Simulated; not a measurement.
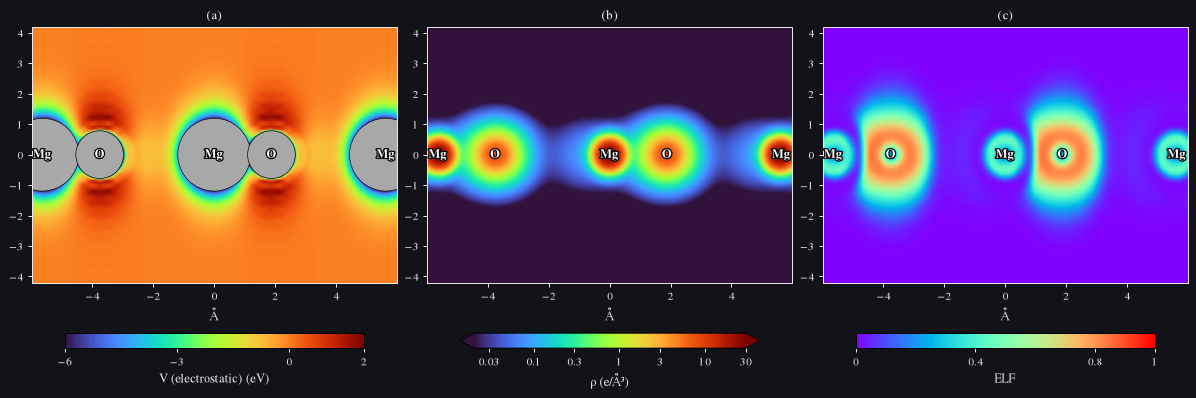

MgO (slab). (a) electrostatic potential (local pseudopotential plus Hartree) felt by an electron; (b) valence pseudo-density; (c) ELF on the (110) plane of the calculation cell, a cut from vacuum to vacuum. Grey discs cover the atomic cores in the potential map.

Level of theory: DFT PBE+D3(BJ), scalar-relativistic, plane waves, PAW.

The density is the valence pseudo-density of a PAW calculation; it isn't the true density close to the nuclei.

What do the fields say about this system?

- The plane passes through Mg and O nuclei.
- Mg–O (1.88 Å): ρ is about 0.55 e/Å³ halfway; the ELF peaks at about 0.85 in the valence shell of O, 0.7 Å from its nucleus, and is about 0.35 at the midpoint: a closed-shell, largely ionic contact.
- The density dies away to nearly zero in the vacuum.

Does the calculation make it a metal, or give it a gap?

It is gapped, with a Kohn–Sham gap of 3.5 eV on the k-point mesh (the band edges may lie off the mesh, which would make the gap smaller).

Time and hardware: a run of the PBE+D3(BJ) single point behind this (2 atoms in its input) took 7.9 s of wall time on one thread of Arm Neoverse N1. The host was shared with other jobs. The program was a development build.
